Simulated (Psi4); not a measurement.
# CuH2ClO (SMILES [OH2+][Cu-][Cl]): HF/3-21G

What is the vertical ionisation energy of CuH2ClO at HF/3-21G? 

The results are computed with Psi4 1.11.

2 further runs of the same task are left out: 1 that didn't finish, 1 set aside as unsound or not needed.

## 1. The system as given

The species is CuH2ClO (5 atoms), meant as a singlet with charge 0. As SMILES, `[OH2+][Cu-][Cl]`. Geometry: relaxed at PBE0-D4/def2-TZVP. This is one conformer, not always the lowest.

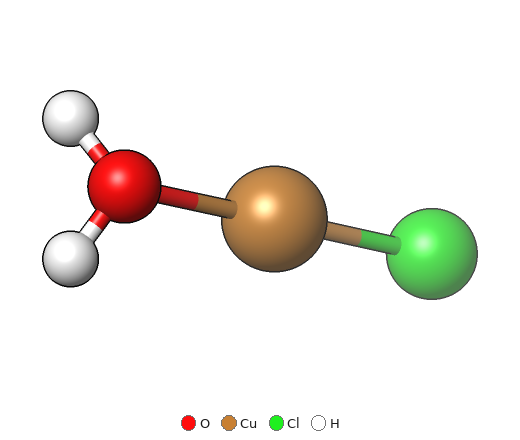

Viewed from a chosen angle; oxygen red, copper orange, chlorine green, hydrogen white.

## 2. The energy at HF/3-21G

File calc.dat:

```
memory 1600 MB

molecule {
  0 1
  O     -0.651300     0.716900    -0.357000
  Cu     0.713600    -0.423800     0.458100
  Cl     2.150600    -1.649200     1.309900
  H     -1.560200     0.489100    -0.137400
  H     -0.602700     0.793300    -1.315100
  symmetry c1
  no_reorient
  no_com
}

set {
  basis 3-21G
  puream true
  e_convergence 1e-09
  d_convergence 1e-08
  scf_type pk
}

E, wfn = energy("hf", return_wfn=True)
oeprop(wfn, "DIPOLE", "MAYER_INDICES", "QUADRUPOLE")
```

On the command line:

```sh
$ psi4 -n 1 calc.dat calc.out
```

calc.out:

```text
[...]
  Running in c1 symmetry.
[...]
  Nuclear repulsion =  231.825758358598449
[...]
  Multiplicity = 1
[...]
  Nalpha       = 28
  Nbeta        = 28
[...]
    Number of basis functions: 53
[...]
   @RHF iter   1: -2161.81501701656816   -1.31013e+00   5.92257e-02 ADIIS/DIIS
[...]
   @RHF iter  18: -2163.69049931174004   -2.27374e-12   6.75485e-09 DIIS
[...]
    Orbital Energies [Eh]
    ---------------------
    Doubly Occupied:
       1A   -326.631551     2A   -103.981494     3A    -40.602581
       4A    -35.346954     5A    -35.341132     6A    -35.340734
       7A    -20.578990     8A    -10.376472     9A     -7.839788
      10A     -7.837025    11A     -7.837009    12A     -4.969676
      13A     -3.278535    14A     -3.257462    15A     -3.256815
      16A     -1.463983    17A     -0.971130    18A     -0.823429
      19A     -0.704461    20A     -0.628722    21A     -0.440819
      22A     -0.439015    23A     -0.405490    24A     -0.396666
      25A     -0.396650    26A     -0.355840    27A     -0.355147
      28A     -0.277512
[...]
  @RHF Final Energy: -2163.69049931174004
   => Energetics <=
    Nuclear Repulsion Energy =            231.8257583585984491
    One-Electron Energy =               -3482.7623510718294710
    Two-Electron Energy =                1087.2460934014914073
    Total Energy =                      -2163.6904993117395861
[...]
 Multipole Moments:
 ------------------------------------------------------------------------------------
     Multipole            Electronic (a.u.)      Nuclear  (a.u.)        Total (a.u.)
 ------------------------------------------------------------------------------------
 L = 1.  Multiply by 2.5417464519 to convert [e a0] to [Debye]
 Dipole X            :        -97.3457813           94.2619958           -3.0837855
 Dipole Y            :         64.8347750          -62.9448875            1.8898875
 Dipole Z            :        -61.0629598           59.0439259           -2.0190340
 Magnitude           :                                                    4.1422103
 L = 2.  Multiply by 1.3450342976 to convert [e a0^2] to [Debye ang]
 Quadrupole XX       :       -385.9277310          355.6241154          -30.3036156
 Quadrupole XY       :        271.7305914         -264.4084966            7.3220948
[...]
```

Wall time 1.9 s (1 thread of Intel Xeon 6975P-C (Granite Rapids), shared host); peak memory 0.21 GiB.

## 3. The doublet cation, same level

File run.py:

```python
import psi4

psi4.set_memory(1600000000)
psi4.set_num_threads(1)
psi4.core.set_output_file('run.log', False)

molecule = psi4.geometry("""
1 2
O     -0.651300     0.716900    -0.357000
Cu     0.713600    -0.423800     0.458100
Cl     2.150600    -1.649200     1.309900
H     -1.560200     0.489100    -0.137400
H     -0.602700     0.793300    -1.315100
symmetry c1
""")

psi4.set_options({
    'basis': '3-21G',
    'reference': 'uhf',
    'puream': True,
    'e_convergence': 1e-09,
    'd_convergence': 1e-06,
    'scf_type': 'pk',
    'maxiter': 150,
    'level_shift': 0.3,
    'level_shift_cutoff': 1e-09,
})

E, wfn = psi4.energy("hf", molecule=molecule, return_wfn=True)
psi4.oeprop(wfn, "LOWDIN_CHARGES", "DIPOLE", "MULLIKEN_CHARGES")
print(f'total energy {E:.8f} hartree = {E * 27.211386:.5f} eV')
for k, v in sorted(psi4.core.scalar_variables().items()):
    print(f'{k:45s} {v:18.10f}')
```

On the command line:

```sh
$ python run.py
```

run.log:

```text
[...]
  Running in c1 symmetry.
[...]
  Nuclear repulsion =  231.825758358598478
[...]
  Multiplicity = 2
[...]
  Nalpha       = 28
  Nbeta        = 27
[...]
    Number of basis functions: 53
[...]
   @UHF iter   1: -2161.39865293594630   -8.93765e-01   5.96441e-02 DIIS/ADIIS/SHIFT
[...]
   @UHF iter  47: -2163.55222636834060   -3.75167e-10   1.67043e-07 DIIS/SHIFT
[...]
   @S^2 Observed:                7.505348913E-01
[...]
    Orbital Energies [Eh]
    ---------------------
    Alpha Occupied:
       1A   -327.202101     2A   -104.243033     3A    -41.193936
       4A    -35.953691     5A    -35.940066     6A    -35.905335
       7A    -20.808644     8A    -10.638659     9A     -8.101332
      10A     -8.098138    11A     -8.097698    12A     -5.564316
      13A     -3.904431    14A     -3.878620    15A     -3.803031
      16A     -1.691203    17A     -1.237485    18A     -1.054416
      19A     -1.049934    20A     -1.013841    21A     -0.965451
      22A     -0.955661    23A     -0.954471    24A     -0.904225
      25A     -0.845943    26A     -0.650827    27A     -0.613561
      28A     -0.611794
    Alpha Virtual:
[...]
  @UHF Final Energy: -2163.55222636834060
   => Energetics <=
    Nuclear Repulsion Energy =            231.8257583585984776
    One-Electron Energy =               -3460.8455885621397101
    Two-Electron Energy =                1065.4676038352006344
    Total Energy =                      -2163.5522263683405981
  UHF NO Occupations:
  HONO-2 :   26  A 1.9999785
  HONO-1 :   27  A 1.9997999
[...]
 Multipole Moments:
 ------------------------------------------------------------------------------------
     Multipole            Electronic (a.u.)      Nuclear  (a.u.)        Total (a.u.)
 ------------------------------------------------------------------------------------
 L = 1.  Multiply by 2.5417464519 to convert [e a0] to [Debye]
 Dipole X            :          0.7254406           -3.8973649           -3.1719243
 Dipole Y            :         -0.5475894            2.4084058            1.8608164
 Dipole Z            :          0.4484486           -2.5466230           -2.0981744
 Magnitude           :                                                    4.2339198
[...]
  Mulliken Charges: (a.u.)
   Center  Symbol    Alpha    Beta     Spin     Total
       1     O     4.38376  4.38430 -0.00054 -0.76806
       2    CU    14.42609 13.42177  1.00433  1.15214
       3    CL     8.68488  8.68871 -0.00383 -0.37359
       4     H     0.25264  0.25261  0.00002  0.49475
       5     H     0.25264  0.25261  0.00002  0.49475
   Total alpha = 28.00000, Total beta = 27.00000, Total charge =  1.00000
  Lowdin Charges: (a.u.)
   Center  Symbol    Alpha    Beta     Spin     Total
       1     O     4.18260  4.18240  0.00021 -0.36500
[...]
```

The script printed:

```text
total energy -2163.55222637 hartree = -58873.25476 eV
CURRENT ENERGY                                  -2163.5522263683
CURRENT REFERENCE ENERGY                        -2163.5522263683
DD SOLVATION ENERGY                                 0.0000000000
HF KINETIC ENERGY                                2164.5413642184
HF POTENTIAL ENERGY                             -4328.0935905867
HF TOTAL ENERGY                                 -2163.5522263683
HF VIRIAL RATIO                                     1.9995430266
NUCLEAR REPULSION ENERGY                          231.8257583586
ONE-ELECTRON ENERGY                             -3460.8455885621
PCM POLARIZATION ENERGY                             0.0000000000
PE ENERGY                                           0.0000000000
SCF ITERATION ENERGY                            -2163.5522263683
SCF ITERATIONS                                     47.0000000000
SCF TOTAL ENERGY                                -2163.5522263683
TWO-ELECTRON ENERGY                              1065.4676038352
```

It took 2.8 s on 1 thread of Intel Xeon 6975P-C (Granite Rapids), shared host; peak memory 0.21 GiB.

## 4. Results

At HF/3-21G:

| quantity | value |
| --- | --- |
| singlet CuH2ClO: total energy | -2163.69050 Eh |
| singlet CuH2ClO: dipole moment | 10.53 D |
| singlet CuH2ClO: HOMO energy | -7.55 eV |
| singlet CuH2ClO: LUMO energy | -0.04 eV |
| singlet CuH2ClO: HOMO–LUMO gap | 7.51 eV |
| doublet cation: total energy | -2163.55223 Eh |
| doublet cation: HOMO energy (highest over α and β) | -16.63 eV |
| doublet cation: ⟨S²⟩ | 0.751 |
| vertical ionisation energy (to the doublet cation), in doubt | 3.763 eV |

What this shows: Removing an electron at fixed nuclei costs 3.76 eV (363 kJ/mol). −ε(HOMO) before ionisation, 7.55 eV, is 3.79 eV above this ionisation energy. This value lies far from the orbital energy or is too small for a neutral ground state: the hole may sit in another orbital, or the first species is not in its lowest state.
